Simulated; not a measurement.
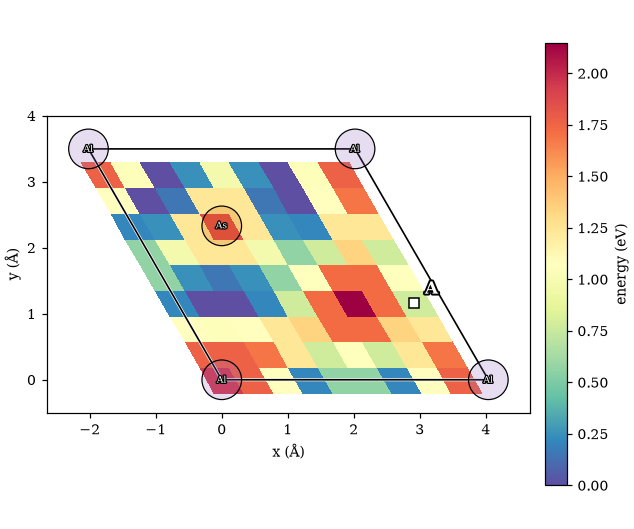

O on a two-dimensional sheet of AlAs of the honeycomb type (2 atoms of substrate and one adsorbate in a 1 × 1 cell). O is moved over the surface cell; relaxed at each place: the height of the adsorbate's atoms; substrate rigid; the origin of the map has the adsorbate above Al1. Places are given modulo a cell vector. The map is drawn in real space over the plane of the surface. Grid: 9 × 9 points; 19 points were computed and 62 follow by symmetry. Energies: eV, counted from the lowest grid point. The magnetic moment jumps between some neighbouring points. With one adsorbate in each 1 × 1 cell, its nearest image is 4.0 Å away, so neighbouring adsorbates interact. Level of theory: DFT PBE+D3(BJ), scalar-relativistic, plane waves, PAW. Settings: cutoff 420 eV, k-mesh 9×9×1, gaussian smearing 0.05 eV, spin-polarised.

In the figure: one coloured cell a grid point, labelled circles for the atoms of the top layer, the outline of one cell of the plane, the point A.

### Which way does the force act at A, and how strong is it?

A, at (8/9, 3/9) of the cell vectors, is not a stationary point. The computed force is 1.9 eV/Å in the plane, pointing right in the picture (components 1.7 and 0.7 eV/Å).

PAW datasets: the set soft_1.

Run time: the run behind this (3 atoms in its input) took 21 min of wall time on one thread of AMD EPYC 9R45 (Zen 5). Command: `dft run input.yaml --threads 1 --pin off --max-ram 3072MiB --backend cpu --events-out ev --progress --plain --runs-dir out`. The host was shared with other jobs. The program was a development build.
